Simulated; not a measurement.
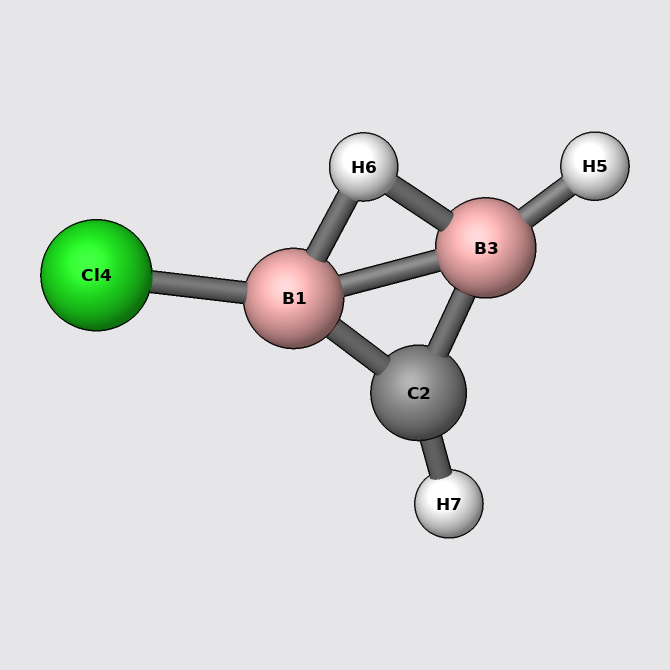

The questions are on Mulliken charges. The geometry was computed by an optimisation with PBE0-D4/def2-TZVP. No frequency run is at hand to confirm it as a minimum. Level of theory: RKS PBE0-D4/def2-TZVP.

Question: Which atom carries the highest charge (most positive or least negative)?

Answer: H6, H7 (0.16 e).

Question: And the lowest?

Answer: B1, B3 (−0.14 e).

List the Mulliken charges.

```json
{"atom": "B1", "value (e)": "−0.14"}
{"atom": "C2", "value (e)": "−0.02"}
{"atom": "B3", "value (e)": "−0.14"}
{"atom": "Cl4", "value (e)": "−0.10"}
{"atom": "H5", "value (e)": "0.08"}
{"atom": "H6", "value (e)": "0.16"}
{"atom": "H7", "value (e)": "0.16"}
```

Mulliken values depend strongly on the basis set and can even reverse the polarity of a bond.

Time and hardware: the PBE0-D4/def2-TZVP run behind this (7 atoms in its input) took 12 s of wall time on 2 threads of Intel Xeon Platinum 8488C. The host was shared, so the time is rough. The program was a development build.
